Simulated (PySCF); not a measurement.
C₃H₈N₂Si

```xyz
14

C     1.0025    1.1312    0.5589
C     0.7889   -0.1108   -0.3100
C     1.7580   -1.1072    0.0238
N     2.5183   -1.9119    0.3174
Si   -0.9591   -0.8871   -0.1139
N    -2.0365    0.3407   -0.6560
H     0.8351    0.8990    1.6090
H     0.3154    1.9208    0.2624
H     2.0199    1.5072    0.4524
H     0.9388    0.1540   -1.3615
H    -1.1012   -1.3215    1.2829
H    -1.1200   -2.0029   -1.0412
H    -3.0101    0.1095   -0.7635
H    -1.9506    1.2785   -0.2978
```

Geometry: GFN2-xTB.

These are results of PySCF, PBE0/pcSseg-1, SCF density, gas phase, non-relativistic, not measurements.

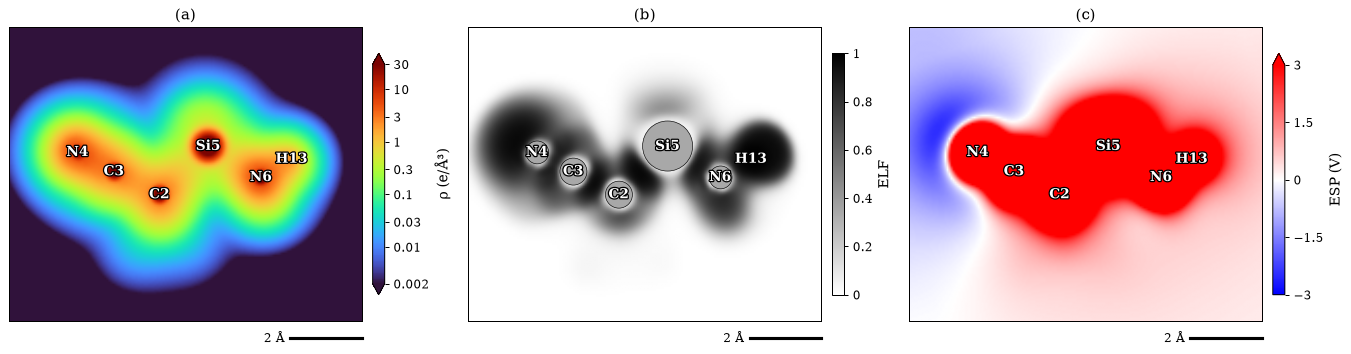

Figure 1. (a) total electron density; (b) electron localisation function; (c) electrostatic potential on the plane of atoms C2, Si5 and N6. Grey discs cover the atomic cores in the ELF map.

What does the map show?

Answer. The plane passes through C, N, Si and H nuclei. C–N (1.15 Å): the density is about 3.6 e/Å³ at the midpoint; the ELF peaks at about 0.85 between the atoms; a multiple bond. C–C (1.43 Å): ρ is about 1.9 e/Å³ halfway; the ELF peaks at about 0.95 between the atoms; a covalent bond. Si–N (1.72 Å): ρ is about 1.1 e/Å³ halfway; the ELF peaks at about 0.90 between the atoms; a polar covalent bond. C–Si (1.92 Å): ρ is about 0.89 e/Å³ halfway; the ELF peaks at about 0.95 between the atoms, as expected for a covalent bond. N–H (1.01 Å): ρ is about 2.8 e/Å³ halfway; the ELF climbs to about 1 towards the hydrogen, as it does in any bond to H (an ordinary covalent bond to hydrogen). The ELF also peaks beside N4, away from the bonds: lone-pair regions. In this plane, outside the dense part of the molecule, the potential is most negative (−2.5 V) near N4.

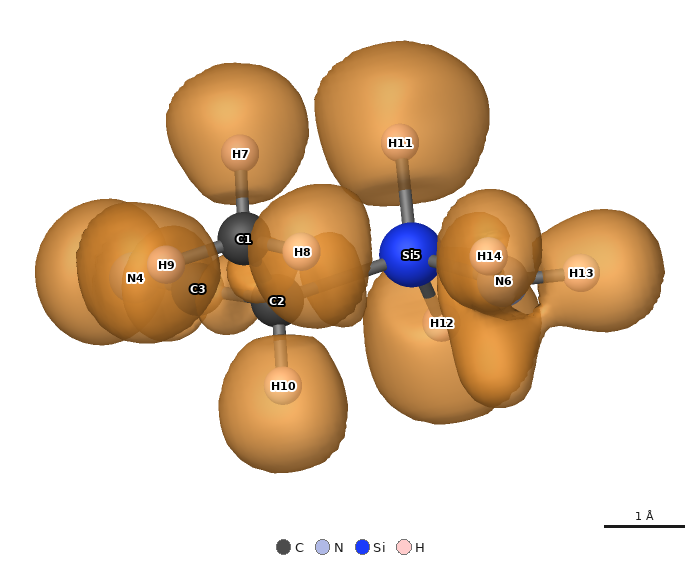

Figure 2. Isosurface of the electron localisation function at 0.8 (orange), seen from one side. Core shells and regions of very low density are left out.

Identify the bonds, lone pairs and shells in this picture.

Answer. The surface consists of two regions between bonded C–C atoms (shared pairs), one region between bonded C–N atoms (shared pairs), one region between bonded C–Si atoms (shared pairs), six regions around hydrogen nuclei, one lobe on N, pointing away from the bonds (lone pairs) and one joined region spread over several atoms (H, N), in which their bonds and any lone pairs are merged.

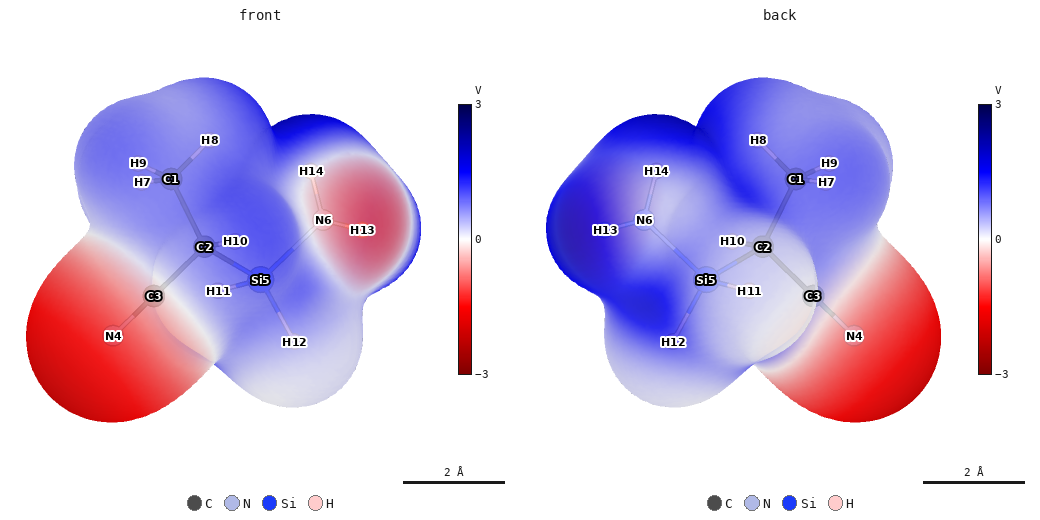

Figure 3. The molecular electrostatic potential painted on the density surface at 0.002 e/bohr³, seen from the front and from behind; red is negative and blue positive.

Which sites attract a positive test charge, and which a negative one?

Answer. A positive charge is drawn to the negative regions and a negative charge to the positive ones. The most negative region (about −2.0 V) lies over N4, the most positive (about +2.0 V) over H14. N4 is a likely acceptor of a hydrogen bond.

Time and hardware: the PBE0/pcSseg-1 NMR shielding run behind this (14 atoms in its input) took 38 s on one thread of Arm Neoverse N1, with a peak memory of 0.71 GiB. The host was shared with other jobs, which can slow a run.
